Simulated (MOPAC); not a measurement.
**Run report: C$_{3}$H$_{6}$F$_{2}$O, geometry relaxation (part 1 of 2)**

- system: C$_{3}$H$_{6}$F$_{2}$O, SMILES CC(O)(F)CF
- method: PM6, closed shell (MOPAC 23.2.5)

The atoms were displaced at random from an optimised geometry.

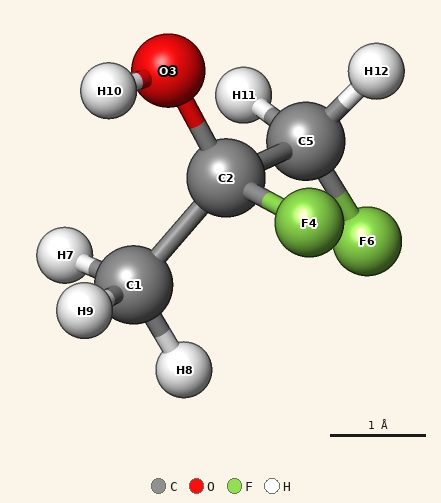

*The input geometry (ball-and-stick view, seen at a tilt; atoms are numbered from 1 in the order of the input).*

Bond lengths as drawn: C–C 1.52 to 1.53 Å, C–F 1.34 to 1.39 Å, C–H 1.08 to 1.11 Å, C–O 1.36 Å and H–O 0.97 Å.

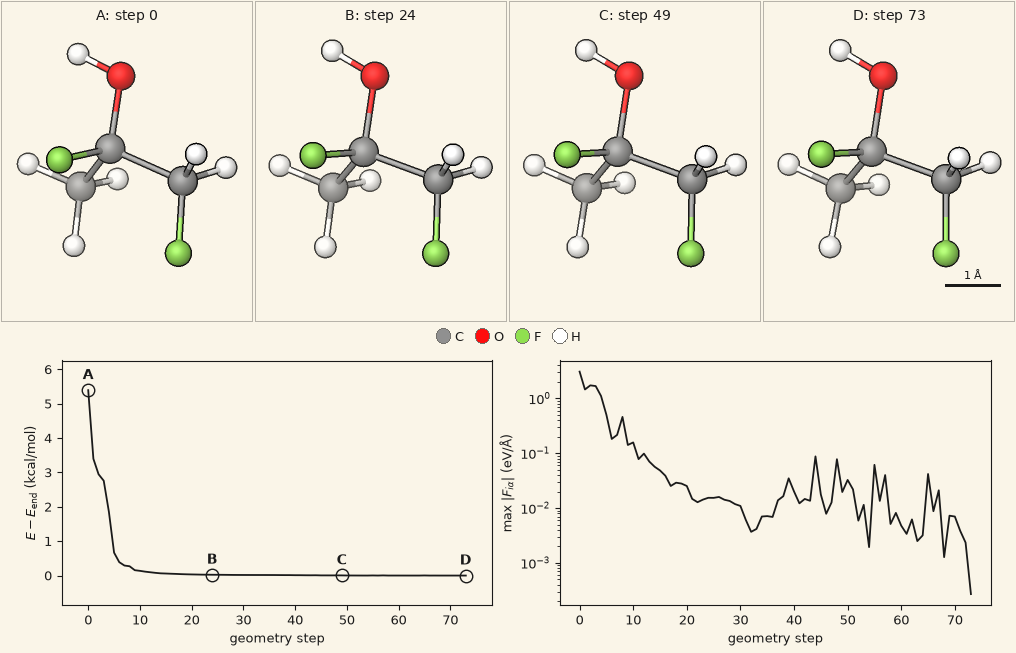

*Frames of the relaxation (ball-and-stick view, seen at a tilt) above the curves, on which the letters mark them (steps are counted from 0).*

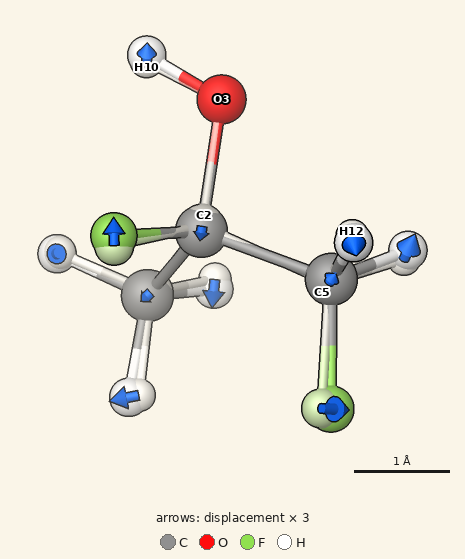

*Start (faint) and end (solid) with the displacements as blue arrows, magnified 3 times (ball-and-stick view, seen at a tilt). The two geometries are laid on each other by the best rigid fit.*

The largest move after the best rigid fit is that of F6, 0.15 Å. By element the largest moves are F 0.15 Å, H 0.12 Å, C 0.06 Å, O 0.01 Å. Distances before and after: C2–O3 1.355 → 1.417 Å, C5–F6 1.342 → 1.367 Å, C2–F4 1.393 → 1.369 Å, C1–H7 1.084 → 1.099 Å. Among the angles that change: O3–C2–F4 109.8° → 103.3°, C2–C5–H12 106.5° → 111.9°, C1–C2–C5 112.2° → 116.8°. Over 73 geometry steps the energy falls by 5.39 kcal/mol. Largest force component: 3.1 eV/Å at the start, 0.00027 eV/Å at the end. (Atoms are counted from 1 in the order of the input.)

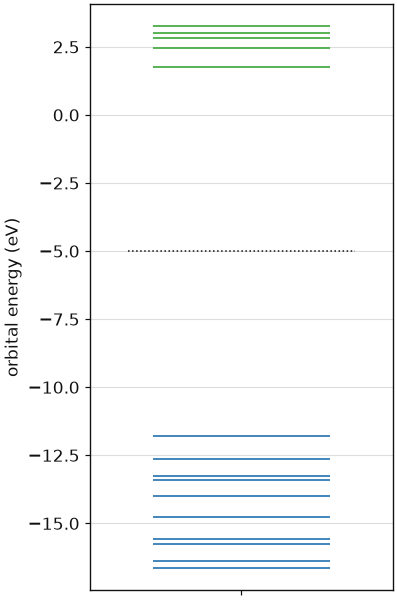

*Orbital energies near the frontier; the dotted line parts filled from empty levels, and levels within 0.02 eV of each other stand side by side.*

Highest filled −11.79 eV, lowest empty 1.77 eV, 13.56 eV apart.

These pictures come from the run below.

### Input file (mol.mop)
```
PM6 EF BONDS CYCLES=300 GNORM=0.05 GRADIENTS DISP SINGLET AUX(PRECISION=6) T=10M THREADS=1
optimise of C3H6F2O

C     -1.225800 +1     0.361209 +1    -0.220252 +1
C      0.211890 +1    -0.103778 +1    -0.370398 +1
O      0.318648 +1    -1.406287 +1    -0.729157 +1
F      0.800531 +1     0.702060 +1    -1.342188 +1
C      1.017503 +1     0.075198 +1     0.921409 +1
F      0.975006 +1     1.337825 +1     1.372877 +1
H     -1.747685 +1    -0.242786 +1     0.513698 +1
H     -1.272664 +1     1.418531 +1     0.095122 +1
H     -1.724471 +1     0.270691 +1    -1.173508 +1
H     -0.262775 +1    -1.593339 +1    -1.480231 +1
H      0.644498 +1    -0.639386 +1     1.687334 +1
H      2.061761 +1    -0.182639 +1     0.677920 +1
```

Run as:
```bash
mopac mol.mop
```

### The program's output
```
MOPAC v23.2.5
PM6 CALCULATION RESULTS

 *  PM6        - The PM6 Hamiltonian to be used
 *  SINGLET    - SPIN STATE DEFINED AS A SINGLET
 *  EF         - USE EF ROUTINE FOR MINIMUM SEARCH
 *  THREADS=1  - MULTI-THREADING NOT USED
 *  CYCLES=    - DO A MAXIMUM OF 300 STEPS
 *  GNORM      - EXIT WHEN GRADIENT NORM DROPS BELOW 0.050
 *  AUX        - OUTPUT AUXILIARY INFORMATION
 *  GRADIENTS  - ALL GRADIENTS TO BE PRINTED
 *  DISP       - PRINT DISPERSION AND HYDROGEN BOND ENERGIES
 *  BONDS      - FINAL BOND-ORDER MATRIX TO BE PRINTED
PM6 EF BONDS CYCLES=300 GNORM=0.05 GRADIENTS DISP SINGLET AUX(PRECISION=6) T=10M THREADS=1
 optimise of C3H6F2O

   ATOM   CHEMICAL          X               Y               Z
  NUMBER   SYMBOL      (ANGSTROMS)     (ANGSTROMS)     (ANGSTROMS)

     1       C         -1.22580000  *   0.36120900  *  -0.22025200  *
     2       C          0.21189000  *  -0.10377800  *  -0.37039800  *
     3       O          0.31864800  *  -1.40628700  *  -0.72915700  *
     4       F          0.80053100  *   0.70206000  *  -1.34218800  *
     5       C          1.01750300  *   0.07519800  *   0.92140900  *
     6       F          0.97500600  *   1.33782500  *   1.37287700  *
     7       H         -1.74768500  *  -0.24278600  *   0.51369800  *
     8       H         -1.27266400  *   1.41853100  *   0.09512200  *
     9       H         -1.72447100  *   0.27069100  *  -1.17350800  *
    10       H         -0.26277500  *  -1.59333900  *  -1.48023100  *
    11       H          0.64449800  *  -0.63938600  *   1.68733400  *
    12       H          2.06176100  *  -0.18263900  *   0.67792000  *

          CARTESIAN COORDINATES

    NO.       ATOM           X           Y           Z

     1         C         -1.2258      0.3612     -0.2203
     2         C          0.2119     -0.1038     -0.3704
     3         O          0.3186     -1.4063     -0.7292
     4         F          0.8005      0.7021     -1.3422
     5         C          1.0175      0.0752      0.9214
     6         F          0.9750      1.3378      1.3729
     7         H         -1.7477     -0.2428      0.5137
     8         H         -1.2727      1.4185      0.0951
     9         H         -1.7245      0.2707     -1.1735
    10         H         -0.2628     -1.5933     -1.4802
    11         H          0.6445     -0.6394      1.6873
    12         H          2.0618     -0.1826      0.6779

           Empirical Formula: C3 H6 O F2  =    12 atoms

      MOLECULAR POINT GROUP   :   C1

 SINGLET STATE CALCULATION

      RHF CALCULATION, NO. OF DOUBLY OCCUPIED LEVELS = 19

          Geometry optimization using EF

          DIAGONAL MATRIX USED AS START HESSIAN

 CYCLE:     1 TIME:   0.008 TIME LEFT: 10.00M  GRAD.:    99.295 HEAT: -160.0463
 CYCLE:     2 TIME:   0.008 TIME LEFT: 10.00M  GRAD.:    71.883 HEAT: -162.0437
 CYCLE:     3 TIME:   0.000 TIME LEFT: 10.00M  GRAD.:    75.991 HEAT: -162.4935
 CYCLE:     4 TIME:   0.008 TIME LEFT: 10.00M  GRAD.:    80.097 HEAT: -162.6821
 CYCLE:     5 TIME:   0.000 TIME LEFT: 10.00M  GRAD.:    59.490 HEAT: -163.5883
 CYCLE:     6 TIME:   0.008 TIME LEFT: 10.00M  GRAD.:    26.263 HEAT: -164.7741
 CYCLE:     7 TIME:   0.008 TIME LEFT: 10.00M  GRAD.:    13.218 HEAT: -165.0513
 CYCLE:     8 TIME:   0.000 TIME LEFT: 10.00M  GRAD.:    10.776 HEAT: -165.1494
 CYCLE:     9 TIME:   0.008 TIME LEFT: 10.00M  GRAD.:    17.810 HEAT: -165.1703
 CYCLE:    10 TIME:   0.000 TIME LEFT: 10.00M  GRAD.:     7.799 HEAT: -165.2849
 CYCLE:    11 TIME:   0.008 TIME LEFT: 10.00M  GRAD.:     6.819 HEAT: -165.3039
 CYCLE:    12 TIME:   0.008 TIME LEFT: 10.00M  GRAD.:     4.437 HEAT: -165.3272
 CYCLE:    13 TIME:   0.008 TIME LEFT: 10.00M  GRAD.:     3.915 HEAT: -165.3452
 CYCLE:    14 TIME:   0.008 TIME LEFT: 10.00M  GRAD.:     3.241 HEAT: -165.3623
 CYCLE:    15 TIME:   0.000 TIME LEFT: 10.00M  GRAD.:     2.537 HEAT: -165.3765
 CYCLE:    16 TIME:   0.000 TIME LEFT: 10.00M  GRAD.:     2.536 HEAT: -165.3817
 CYCLE:    17 TIME:   0.008 TIME LEFT: 10.00M  GRAD.:     1.629 HEAT: -165.3879
 CYCLE:    18 TIME:   0.000 TIME LEFT: 10.00M  GRAD.:     1.504 HEAT: -165.3932
 CYCLE:    19 TIME:   0.008 TIME LEFT: 10.00M  GRAD.:     1.620 HEAT: -165.3999
 CYCLE:    20 TIME:   0.000 TIME LEFT: 10.00M  GRAD.:     1.742 HEAT: -165.4045
 CYCLE:    21 TIME:   0.008 TIME LEFT: 10.00M  GRAD.:     1.278 HEAT: -165.4083
 CYCLE:    22 TIME:   0.000 TIME LEFT: 10.00M  GRAD.:     0.957 HEAT: -165.4112
 CYCLE:    23 TIME:   0.000 TIME LEFT: 10.00M  GRAD.:     0.810 HEAT: -165.4144
 CYCLE:    24 TIME:   0.008 TIME LEFT: 10.00M  GRAD.:     0.763 HEAT: -165.4160
 CYCLE:    25 TIME:   0.000 TIME LEFT: 10.00M  GRAD.:     0.717 HEAT: -165.4174
 CYCLE:    26 TIME:   0.008 TIME LEFT: 10.00M  GRAD.:     0.710 HEAT: -165.4183
 CYCLE:    27 TIME:   0.000 TIME LEFT: 10.00M  GRAD.:     0.759 HEAT: -165.4195
 CYCLE:    28 TIME:   0.008 TIME LEFT: 10.00M  GRAD.:     0.794 HEAT: -165.4210
 CYCLE:    29 TIME:   0.000 TIME LEFT: 10.00M  GRAD.:     0.716 HEAT: -165.4228
 CYCLE:    30 TIME:   0.008 TIME LEFT: 10.00M  GRAD.:     0.524 HEAT: -165.4236
 CYCLE:    31 TIME:   0.000 TIME LEFT: 10.00M  GRAD.:     0.582 HEAT: -165.4242
 CYCLE:    32 TIME:   0.000 TIME LEFT: 10.00M  GRAD.:     0.375 HEAT: -165.4246
 CYCLE:    33 TIME:   0.008 TIME LEFT: 10.00M  GRAD.:     0.238 HEAT: -165.4249
 CYCLE:    34 TIME:   0.000 TIME LEFT: 10.00M  GRAD.:     0.259 HEAT: -165.4251
 CYCLE:    35 TIME:   0.008 TIME LEFT: 10.00M  GRAD.:     0.503 HEAT: -165.4251
 CYCLE:    36 TIME:   0.000 TIME LEFT: 10.00M  GRAD.:     0.338 HEAT: -165.4256
 CYCLE:    37 TIME:   0.008 TIME LEFT: 10.00M  GRAD.:     0.315 HEAT: -165.4259
 CYCLE:    38 TIME:   0.000 TIME LEFT: 10.00M  GRAD.:     0.540 HEAT: -165.4272
 CYCLE:    39 TIME:   0.008 TIME LEFT: 10.00M  GRAD.:     0.621 HEAT: -165.4280
 CYCLE:    40 TIME:   0.000 TIME LEFT: 10.00M  GRAD.:     2.173 HEAT: -165.4282
 CYCLE:    41 TIME:   0.008 TIME LEFT: 10.00M  GRAD.:     1.465 HEAT: -165.4305
 CYCLE:    42 TIME:   0.000 TIME LEFT: 10.00M  GRAD.:     0.729 HEAT: -165.4307
 CYCLE:    43 TIME:   0.008 TIME LEFT: 10.00M  GRAD.:     0.854 HEAT: -165.4326
 CYCLE:    44 TIME:   0.000 TIME LEFT: 10.00M  GRAD.:     0.780 HEAT: -165.4334
 CYCLE:    45 TIME:   0.008 TIME LEFT: 10.00M  GRAD.:     3.476 HEAT: -165.4322
 CYCLE:    46 TIME:   0.000 TIME LEFT: 10.00M  GRAD.:     0.795 HEAT: -165.4363
 CYCLE:    47 TIME:   0.008 TIME LEFT: 10.00M  GRAD.:     0.339 HEAT: -165.4363
 CYCLE:    48 TIME:   0.000 TIME LEFT: 10.00M  GRAD.:     0.540 HEAT: -165.4367
 CYCLE:    49 TIME:   0.008 TIME LEFT: 10.00M  GRAD.:     3.148 HEAT: -165.4357
 CYCLE:    50 TIME:   0.008 TIME LEFT: 10.00M  GRAD.:     0.869 HEAT: -165.4366
 CYCLE:    51 TIME:   0.000 TIME LEFT: 10.00M  GRAD.:     1.246 HEAT: -165.4390
 CYCLE:    52 TIME:   0.008 TIME LEFT: 10.00M  GRAD.:     0.877 HEAT: -165.4393
 CYCLE:    53 TIME:   0.000 TIME LEFT: 10.00M  GRAD.:     0.253 HEAT: -165.4400
 CYCLE:    54 TIME:   0.000 TIME LEFT: 10.00M  GRAD.:     0.402 HEAT: -165.4404
 CYCLE:    55 TIME:   0.008 TIME LEFT: 10.00M  GRAD.:     0.123 HEAT: -165.4407
 CYCLE:    56 TIME:   0.008 TIME LEFT: 10.00M  GRAD.:     2.213 HEAT: -165.4379
 CYCLE:    57 TIME:   0.000 TIME LEFT: 10.00M  GRAD.:     0.542 HEAT: -165.4408
 CYCLE:    58 TIME:   0.008 TIME LEFT: 10.00M  GRAD.:     1.686 HEAT: -165.4367
 CYCLE:    59 TIME:   0.008 TIME LEFT: 10.00M  GRAD.:     0.217 HEAT: -165.4407
 CYCLE:    60 TIME:   0.008 TIME LEFT: 10.00M  GRAD.:     0.284 HEAT: -165.4405
 CYCLE:    61 TIME:   0.000 TIME LEFT: 10.00M  GRAD.:     0.171 HEAT: -165.4406
 CYCLE:    62 TIME:   0.008 TIME LEFT: 10.00M  GRAD.:     0.128 HEAT: -165.4407
 CYCLE:    63 TIME:   0.000 TIME LEFT: 10.00M  GRAD.:     0.230 HEAT: -165.4410
 CYCLE:    64 TIME:   0.008 TIME LEFT: 10.00M  GRAD.:     0.109 HEAT: -165.4409
 CYCLE:    65 TIME:   0.000 TIME LEFT: 10.00M  GRAD.:     0.147 HEAT: -165.4410
 CYCLE:    66 TIME:   0.008 TIME LEFT: 10.00M  GRAD.:     1.810 HEAT: -165.4381
 CYCLE:    67 TIME:   0.008 TIME LEFT: 10.00M  GRAD.:     0.360 HEAT: -165.4411
 CYCLE:    68 TIME:   0.000 TIME LEFT: 10.00M  GRAD.:     0.846 HEAT: -165.4406
 CYCLE:    69 TIME:   0.000 TIME LEFT: 10.00M  GRAD.:     0.072 HEAT: -165.4411
 CYCLE:    70 TIME:   0.008 TIME LEFT: 10.00M  GRAD.:     0.291 HEAT: -165.4410
 CYCLE:    71 TIME:   0.000 TIME LEFT: 10.00M  GRAD.:     0.284 HEAT: -165.4410
 CYCLE:    72 TIME:   0.008 TIME LEFT:  9.99M  GRAD.:     0.158 HEAT: -165.4411
 CYCLE:    73 TIME:   0.000 TIME LEFT:  9.99M  GRAD.:     0.093 HEAT: -165.4411
 CYCLE:    74 TIME:   0.008 TIME LEFT:  9.99M  GRAD.:     0.016 HEAT: -165.4411

     GRADIENT =  0.01622 IS LESS THAN CUTOFF =  0.05000

 -------------------------------------------------------------------------------
 PM6 EF BONDS CYCLES=300 GNORM=0.05 GRADIENTS DISP SINGLET AUX(PRECISION=6) T=10M THREADS=1
 optimise of C3H6F2O

     GEOMETRY OPTIMISED USING EIGENVECTOR FOLLOWING (EF).
     SCF FIELD WAS ACHIEVED

                              PM6 CALCULATION

          FINAL HEAT OF FORMATION =       -165.44111 KCAL/MOL =    -692.20559 KJ/MOL

          TOTAL ENERGY            =     -38827.31448 KCAL/MOL = ELECTRONIC ENERGY + CORE-CORE REPULSION
          ENERGY OF ATOMS         =      38661.87338 KCAL/MOL
                              SUM =       -165.44111 KCAL/MOL
          DISPERSION ENERGY       =          0.00000 KCAL/MOL
                              SUM =       -165.44111 KCAL/MOL = FINAL HEAT OF FORMATION

          TOTAL ENERGY            =      -1683.71171 EV
          ELECTRONIC ENERGY       =      -5328.77982 EV
          CORE-CORE REPULSION     =       3645.06811 EV
          COSMO AREA              =        119.80 SQUARE ANGSTROMS
          COSMO VOLUME            =        108.93 CUBIC ANGSTROMS

          GRADIENT NORM           =          0.01622          =       0.00468 PER ATOM
          IONIZATION POTENTIAL    =         11.790700 EV
          HOMO LUMO ENERGIES (EV) =        -11.791  1.774
          NO. OF FILLED LEVELS    =         19
          MOLECULAR WEIGHT        =         96.0766         POINT GROUP:  C1

          MOLECULAR DIMENSIONS (Angstroms)

            Atom       Atom       Distance
            H    12    H     9     4.38260
            H    10    F     6     3.82386
            H    11    F     4     2.96796

          SCF CALCULATIONS        =         85

          WALL-CLOCK TIME         =      0.320 SECONDS
          COMPUTATION TIME        =      0.241 SECONDS

       FINAL  POINT  AND  DERIVATIVES
```
